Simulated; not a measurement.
# 1T-CdBr₂ bilayer from above and from the side

1T-CdBr₂ bilayer; a = 3.996 Å in the plane. The picture shows the structure after relaxing cell and atoms with PBE with D3(BJ) dispersion.

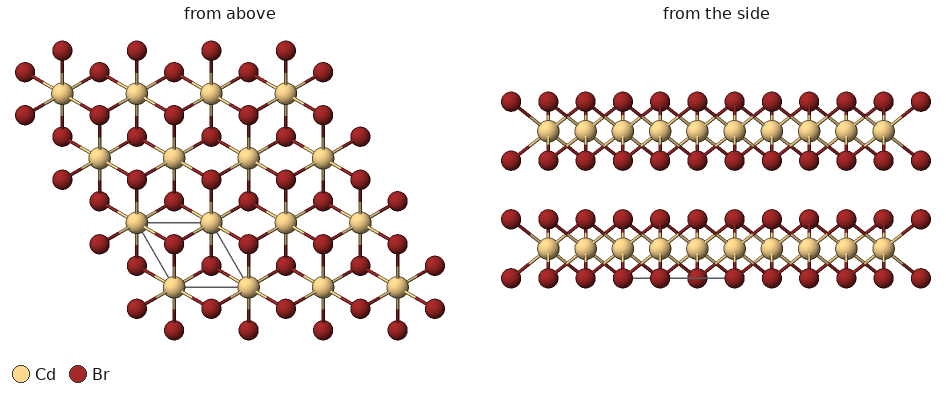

Two layers lie on one another. The gap between them, from the highest nuclei of one to the lowest of the next, measures 3.14 Å, and no bonds cross it. The closest atoms on its two sides are 3.90 Å apart. Each Cd has six Br neighbours, 2.80 Å away, at the corners of an octahedron. Seen from above, the upper and lower neighbours of Cd show at different places, turned by about 60°, which tells the octahedron from a prism.

Cost of the run (cell relaxation, PBE-D3(BJ), CdBr2, 6 atoms, k-mesh 12×12×1, cutoff 420 eV): 75 s of wall time on 4 threads of Intel Xeon Platinum 8488C (Sapphire Rapids), shared host.
